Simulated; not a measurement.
## Single-point calculation, with input and output: GdB$_{2}$

GdB$_{2}$ (P6/mmm, 3 atoms in the cell), computed with DFT PBE+U, scalar-relativistic, plane waves, PAW, Ueff = 6 eV on Gd f, spin-polarised.

It belongs to a series of runs on one base structure; here: start for the hybrid run. Figures and captions count atoms from 1; the log counts them from 0 in places.

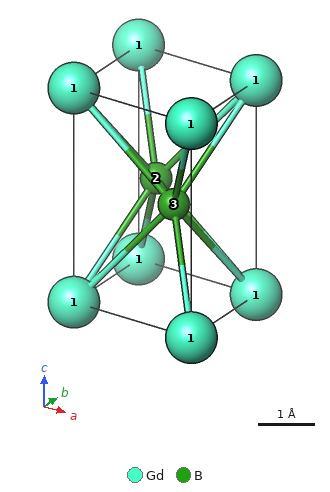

Fig. 1: The input geometry (ball-and-stick view of the cell of the calculation, seen slightly off an axis; atoms are numbered from 1 in the order of the input).

The input:
```yaml
crystal:
  lattice:
    - [3.3041032236, 0.0, 0.0]
    - [-1.6520516118, 2.8614373284, 0.0]
    - [0.0, 0.0, 3.9518861781]
  atoms:
    - { symbol: Gd, position: [0.0, 0.0, 0.0], spin: 7.78 }
    - { symbol: B, position: [0.3333333333, 0.6666666667, 0.5] }
    - { symbol: B, position: [0.6666666667, 0.3333333333, 0.5] }
basis:
  ecutwfc: 420
  ecutrho_ratio: 4
kpoints:
  mp_grid: { grid: [8, 8, 6] }
hamiltonian:
  xc: pbe
  hubbard:
    sites:
      - { species: Gd, l: f, u_eff: 6.0, starting_ns: start.occupation_matrices }
    ns_hold: { iters: 6 }
scf:
  occupations: { method: gaussian, width: 0.05 }
  lower_state_search: "off"
output:
  forces: true
  stress: true
  eigenvalues: true
  populations: true
  hubbard: { sites: [{ species: Gd, l: f }] }
magnetization:
  spin_polarized: true
```

Command:
```bash
dft run input.yaml --threads 4 --pin off --max-ram 8192MiB --backend cpu --events-out ev --progress --plain --runs-dir out
```

The program's output:
```
Gd: projections on atomic orbitals take those of the free atom [Kr 4d10] 4f7 5s2 5p6 5d1 6s2, of charge +0.00 (hamiltonian.pseudopotentials.projection_atoms); the dataset's partial waves leave at most 2.5e-4 of an orbital's norm unspanned inside its sphere
B: projections on atomic orbitals take those of the free atom [He] 2s2 2p1, of charge +0.00 (hamiltonian.pseudopotentials.projection_atoms); the dataset's partial waves leave at most 3.0e-9 of an orbital's norm unspanned inside its sphere
hamiltonian.hubbard.sites[].starting_ns: atoms 0 take their starting occupation matrices from start.occupation_matrices, whose run converged (SHA-256 )
Engine: dft, x86_64-unknown-linux-gnu
Pseudopotentials: kind: paw
Pseudopotential: Gd, paw, valence charge 18, recommended cutoff 420 eV (normal), Gd.paw
Pseudopotential: B, paw, valence charge 3, recommended cutoff 420 eV (normal), B.paw
Functional definition: PBE
  parameter kappa = 0.804
  parameter beta = 0.06672455060314922
  exchange = pbe_x(kappa = kappa, mu = beta*pi^2/3)
  correlation = pbe_c(beta = beta)
Crystal: 3 atoms, lattice volume = 37.363 Å³
Basis set: ecut = 420 eV, 733 PW (Γ), exchange–correlation on 48×48×54 points (8 copies of the dense FFT grid, shifted against one another)
Bands: 20, of which v1, the nominal top of the filled ones, is band 12 counted from 1 (11 counted from 0)
Symmetry: 24 space group operations
Space group: P6/mmm (ITA 191), of the structure as read, at distance tolerance 3.3e-5 Å
Magnetic group: BNS 191.233 (UNI 1463), of the structure as read, at distance tolerance 3.3e-5 Å
k-points: 40 of 384
Non-local potential: Gd, projectors of the file, l = 0: 3, l = 1: 2, l = 2: 2, l = 3: 3
Non-local potential: B, projectors of the file, l = 0: 2, l = 1: 2, l = 2: 1
PAW form: soft (Blöchl's): semilocal exchange-correlation on the pseudo side does not see the compensation charge
PAW one-centre angular grid: Gd, 590 points (default); XC on 64 Gauss nodes
PAW one-centre angular grid: B, 110 points (default); XC on 64 Gauss nodes
Initial density: superposition of atomic densities (chi_scale 0.1, normalization cell, long waves kept (reshape's long-wave potential 0.00 eV rms))
Starting moments: Σ|m| = 7.78 μB on 1 of 3 sites
Initial wavefunctions: pseudopotential atomic-orbital guess
Functional: x = pbe(κ = 0.804, μ = 0.2195149727645171), c = pbe(β = 0.06672455060314922)
SCF iter   1: F=—  HF=-9644.057588 eV  |F-HF|=—  |Δ(HF+E_count)|=         —  Δρ=2.64e-1 (↑1.80e-1 ↓2.64e-1)  dr2=5.54e0  dr2_m=1.65e1  M=7.520 μB ∫|m|=7.599 μB  β_m=1.00  ethr=3.10e-3  ⟨swp⟩=5.8  Hψ=7269  notcnv=0
preconditioner: auto → none  [metal: Δε(μ)=0.019 eV  Ē_g=13.634 eV  σ=0.050 eV  W_gap=0.21  n_scr=8 (ndim 8)  ℏωp=28.5 eV  f_vac=0.000  D(μ)=1.80/eV (n_scr^D=20)  sad-step TF]
SCF iter   2: F=—  HF=-9640.535296 eV  |F-HF|=—  |Δ(HF+E_count)|=    3.52e0  Δρ=5.07e-2 (↑2.25e-2 ↓5.07e-2)  dr2=2.23e0  dr2_m=2.03e-1  M=7.289 μB ∫|m|=7.412 μB  β_m=1.00  ethr=3.10e-3  ⟨swp⟩=2.9  Hψ=4154  notcnv=0  defer=96
SCF iter   3: F=—  HF=-9642.281613 eV  |F-HF|=—  |Δ(HF+E_count)|=    1.75e0  Δρ=9.52e-3 (↑6.41e-3 ↓9.52e-3)  dr2=8.52e-2  dr2_m=3.81e-3  M=7.282 μB ∫|m|=7.403 μB  β_m=1.00  ethr=3.10e-3  ⟨swp⟩=3.4  Hψ=3717  notcnv=0  defer=101
SCF iter   4: F=—  HF=-9643.791332 eV  |F-HF|=—  |Δ(HF+E_count)|=    1.51e0  Δρ=4.32e-3 (↑4.32e-3 ↓3.95e-3)  dr2=1.47e-2  dr2_m=1.20e-3  M=7.270 μB ∫|m|=7.384 μB  β_m=0.30  ethr=3.55e-4  ⟨swp⟩=2.7  Hψ=4085  notcnv=0  defer=109
SCF iter   5: F=—  HF=-9644.563075 eV  |F-HF|=—  |Δ(HF+E_count)|=   7.72e-1  Δρ=3.18e-3 (↑3.18e-3 ↓2.73e-3)  dr2=1.80e-3  dr2_m=2.79e-3  M=7.263 μB ∫|m|=7.374 μB  β_m=0.30  ethr=6.11e-5  ⟨swp⟩=3.3  Hψ=3647  notcnv=0  defer=109
Mixer restart at iter 5: flushing history
spin-set hold released at iteration 5 (site moments contracting): the magnetisation degrees of freedom join the quasi-Newton model from the next iteration; the mixer history was flushed
SCF iter   6: F=—  HF=-9644.932061 eV  |F-HF|=—  |Δ(HF+E_count)|=   3.69e-1  Δρ=3.35e-3 (↑1.51e-3 ↓3.35e-3)  dr2=1.04e-3  dr2_m=1.88e-3  M=7.263 μB ∫|m|=7.372 μB  β_m=0.65  ethr=7.50e-6  ⟨swp⟩=2.3  Hψ=3018  notcnv=0  defer=109
SCF iter   7: F=—  HF=-9645.316088 eV  |F-HF|=—  |Δ(HF+E_count)|=   3.84e-1  Δρ=6.29e-3 (↑6.29e-3 ↓2.24e-3)  dr2=4.06e-2  dr2_m=2.22e-3  M=7.262 μB ∫|m|=7.356 μB  β_m=0.65  ethr=4.32e-6  ⟨swp⟩=4.1  Hψ=4981  notcnv=0  defer=111
Mixer restart at iter 7: flushing history
SCF iter   8: F=—  HF=-9645.299414 eV  |F-HF|=—  |Δ(HF+E_count)|=         —  Δρ=9.17e-4 (↑9.17e-4 ↓8.91e-4)  dr2=1.07e-3  dr2_m=1.92e-4  M=7.261 μB ∫|m|=7.361 μB  β_m=0.65  ethr=4.32e-6  ⟨swp⟩=3.5  Hψ=4233  notcnv=0  defer=111
SCF iter   9: F=—  HF=-9645.299536 eV  |F-HF|=—  |Δ(HF+E_count)|=   1.23e-4  Δρ=7.17e-4 (↑7.17e-4 ↓5.20e-4)  dr2=1.11e-3  dr2_m=4.39e-5  M=7.258 μB ∫|m|=7.360 μB  β_m=0.52  ethr=4.32e-6  ⟨swp⟩=2.5  Hψ=3009  notcnv=0  defer=102
SCF iter  10: F=—  HF=-9645.299226 eV  |F-HF|=—  |Δ(HF+E_count)|=   3.11e-4  Δρ=2.72e-4 (↑2.29e-4 ↓2.72e-4)  dr2=9.22e-6  dr2_m=2.07e-5  M=7.259 μB ∫|m|=7.360 μB  β_m=0.63  ethr=4.32e-6  ⟨swp⟩=2.1  Hψ=2295  notcnv=0  defer=102
SCF iter  11: F=—  HF=-9645.299239 eV  |F-HF|=—  |Δ(HF+E_count)|=   1.36e-5  Δρ=1.11e-4 (↑1.11e-4 ↓3.78e-5)  dr2=1.77e-6  dr2_m=1.79e-6  M=7.259 μB ∫|m|=7.360 μB  β_m=0.54  ethr=3.84e-8  ⟨swp⟩=2.0  Hψ=2502  notcnv=0  defer=102
SCF iter  12: F=-9645.299239 eV  HF=-9645.299239 eV  |F-HF|=1.32e-8  |Δ(HF+E_count)|=   8.15e-7  Δρ=9.69e-6 (↑9.69e-6 ↓9.08e-6)  dr2=2.26e-8  dr2_m=2.38e-8  M=7.259 μB ∫|m|=7.360 μB  ethr=4.17e-10  ⟨swp⟩=8.5  Hψ=9597  notcnv=0
SCF 1 converged in 12 iterations: F = -9645.299239 eV  dr2 = 2.26e-8
  greatest PAW one-centre occupation: 0.999 electrons in one spin orbital (limit 2), on the Gd atom at site 0 (counted from 0), in its partial waves of l = 0
```

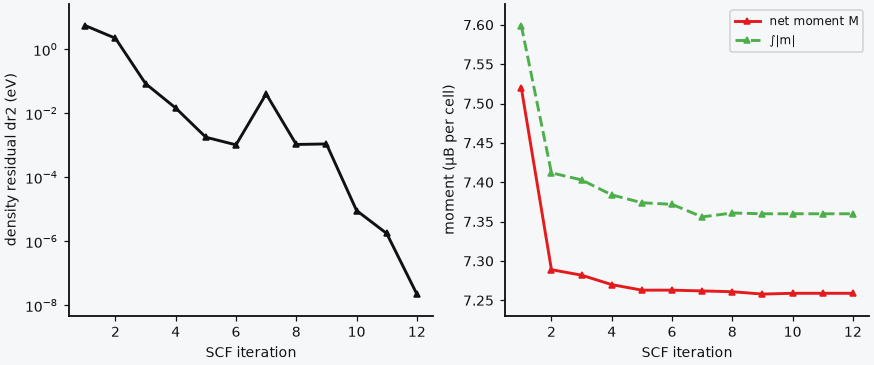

Fig. 2: Convergence of the self-consistent field: density residual dr2 and magnetic moment against the SCF iteration. The residual comes down, with one marked jump up, by a factor of about 40, at step 7. The net moment goes from 7.5 to 7.3 μB per cell.

```
SCF converged after 12 iterations
Magnetization: 7.2590 μB (15.6295 up, 8.3705 down)
Absolute magnetization: 7.3602 μB (∫|ρ↑−ρ↓|, with the PAW one-centre terms)
Spin contamination: 0.0223 ħ² per cell (⟨S²⟩ above its minimum at these occupations)
Per-site moments (μB) at R_I (Å): [(7.049111980219672, 1.1329403774759654), (-0.01766751486822375, 0.7868952653050026), (-0.01766751486822366, 0.7868952653050026)]
Free energy (F): -9645.299239 eV
Harris-Foulkes:  -9645.299239 eV  (|F-HF|=1.32e-8)
Internal energy: -9645.298458 eV  (E = F + TS)
E sigma→0 (E₀):  -9645.298848 eV
Entropy (-TS):   -0.000781 eV (-0.260 meV/atom)
Fermi energy:    14.217025 eV
--- Per-component energies (eV) ---
  E_band       = 53.459398
  E_kinetic    = 504.253603
  E_local      = -1924.533518  (includes V_loc(G=0)·N_el)
  E_nonlocal   = 304.894623
  E_hartree    = 814.023509
  E_xc         = -300.637757
  E_vxc        = -333.360896  (∫ρ·V_xc dr)
  E_hubbard    = 0.114396  (on-site DFT+U / exact-exchange correction)
  E_vhub       = -20.811396  (the Hubbard potential's part of the band-sum identity)
  E_paw        = -6603.240217  (= ΣΔE_a)
  E_vpaw       = -105.026267  (= ΣTr[D̂ρ^β])
  E_aug_tail   = -0.000006  (compensation charges beyond the density's cutoff)
  E_ewald      = -2440.173092
  E_smearing   = -0.000781  (= −TS)
  E_closure    = 0.000000  (closes the sum)
  Σ components = -9645.299239   (vs F -9645.299239, Δ=0.00e0)
--- Specified on-site occupations, and those of the state reported ---
  electrons in the specified blocks: 7.0133 specified, 7.0134 found
  site 0 (l=f) ↓: largest change of an orbital's occupation 0.0001; electrons 0.0256 specified, 0.0258 found; spectral distance 0.0001
  site 0 (l=f) ↑: largest change of an orbital's occupation 0.0000; electrons 6.9878 specified, 6.9876 found; spectral distance 0.0001
--- Forces (eV/Å), atoms counted from 1 ---
  atom   1  Gd     0.00000000    -0.00000000     0.00000000
  atom   2  B      0.00000000    -0.00000000     0.00000000
  atom   3  B      0.00000000     0.00000000     0.00000000
  max |Σ_I F_I| component: 3.70e-17 eV/Å
--- Stress (GPa, compression-positive) ---
        0.443401      -0.000000       0.000000
        0.000000       0.443401       0.000000
        0.000000       0.000000       0.706855
  P = ⅓ Tr σ = 0.5312 GPa (5.312 kbar)
--- Band table (eV; the first three rows and the last of 80) ---
  k-point 0 ↑: bands = ["-29.8546", "-7.3328", "-6.7433", "-6.7433", "3.5577", "7.3578", "7.4768", "7.5448", "7.5448", "7.5919", "7.5919", "7.6837", "12.9228", "13.1776", "13.4783", "13.4783", "19.1112", "19.1112", "19.7183", "19.8358"]
  k-point 1 ↑: bands = ["-29.8526", "-7.4151", "-6.7390", "-6.7390", "3.9186", "7.3592", "7.4691", "7.5341", "7.5341", "7.6010", "7.6010", "7.6838", "11.4095", "13.6996", "13.6996", "14.5620", "18.3880", "18.3880", "18.5449", "18.5449"]
  k-point 2 ↑: bands = ["-29.8484", "-7.5728", "-6.7305", "-6.7305", "4.7812", "7.3621", "7.4652", "7.5134", "7.5134", "7.6196", "7.6196", "7.6838", "9.8294", "14.2927", "14.2927", "15.9006", "17.2566", "17.2566", "17.3729", "17.3729"]
  k-point 39 ↓: bands = ["-26.5751", "-5.5743", "-5.1784", "-5.0554", "6.8520", "7.9396", "11.3396", "13.6529", "14.2129", "18.5137", "18.6388", "18.6641", "18.6995", "18.8177", "18.8732", "18.9456", "20.6816", "22.0380", "22.1609", "22.7830"]
Occupation matrices written to [file]
--- Löwdin populations: 3 sites ---
  site symbol       q [e]    m [muB]
     0     Gd     17.4207     7.2868
     1      B      3.2788    -0.0132
     2      B      3.2788    -0.0132
  spilling = 0.000905 (of n_electrons = 24.000000)
--- Occupation matrices: 1 shell (run DFT+U table (all-electron-ortho-atomic); ε = 8.13e-3) ---
  Gd0 f_4F: site group D6h (6/mmm)
  Gd0 f_4F up     Tr n = 6.9876  λ = 0.998 0.998 0.998 0.998 0.998 0.999 0.999  [7× z3 0.14 E1u(0.29)]
  Gd0 f_4F dn     Tr n = 0.0258  λ = 0.001 0.002 0.003 0.004 0.004 0.006 0.006  [7× z3 0.14 E1u(0.29)]
  specified occupation → Gd0 f_4F up: matrix, ‖Δ‖_F = 0.0001, Tr Δ = +0.0002, displaced = 0.0001, d_λ = 0.0001; orbital distance = 0.0000
  specified occupation → Gd0 f_4F dn: matrix, ‖Δ‖_F = 0.0001, Tr Δ = -0.0003, displaced = 0.0001, d_λ = 0.0001; orbital distance = 0.0000
  Tr n, λ and their labels are of the run-group-symmetrised matrices; stabiliser: 24 of 48 elements of G0×{1,Θ} (closed), max defect 5.5e-15 at τ = 1.7e-3
```

File populations.tsv:
```
# site	symbol	l	j	q_up	q_dn
# orbitals = lowdin
# n_electrons = 24.000000
# spilling = 0.000905
# projection_atom_Gd: [Kr 4d10] 4f7 5s2 5p6 5d1 6s2
# projection_atom_B: [He] 2s2 2p1
0	Gd	0_5S	-	0.967009	0.969933
0	Gd	0_6S	-	0.164606	0.140317
0	Gd	1_5P	-	2.984029	2.965840
0	Gd	2_5D	-	1.245893	0.957321
0	Gd	3_4F	-	6.992193	0.033546
1	B	0_2S	-	0.383661	0.393618
1	B	1_2P	-	1.249160	1.252357
2	B	0_2S	-	0.383661	0.393618
2	B	1_2P	-	1.249160	1.252357
```

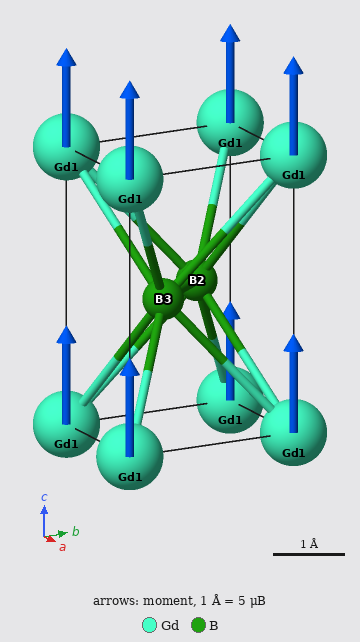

Fig. 3: Magnetic moments of the sites as blue arrows (ball-and-stick view of the cell of the calculation, seen slightly off an axis; atoms are numbered from 1 in the order of the input); small moments hardly show. The run is collinear, so the axis drawn is arbitrary. Site moments: Gd1 (7.05 μB). They are counted near the atoms and needn't add up to the moment of the cell.

Summary:

| quantity | value |
| --- | --- |
| outcome | converged |
| space group (tolerance 0.01 Å) | P6/mmm (191) |
| electrons treated | 24 |
| free energy | −9645.2992 eV |
| Fermi energy | 14.217 eV |
| gap on the k-point mesh | none (metallic) |
| net moment of the cell | 7.26 μB |
| integrated absolute moment | 7.36 μB |
| pressure | 0.53 GPa |
| largest force (length of the vector) | under 0.001 eV/Å |
| hardware | 4 threads of Intel Xeon @ 2.50GHz (Skylake/Cascade Lake), 64 GiB of memory available, shared host |
| wall time | 4.2 s (CPU time 14 s) |
| peak memory | 0.43 GiB |

Notes:

Warnings of the run: the state was not tested for a lower one. DFT+U on an f shell has many self-consistent states, and spin–orbit coupling is left out here.
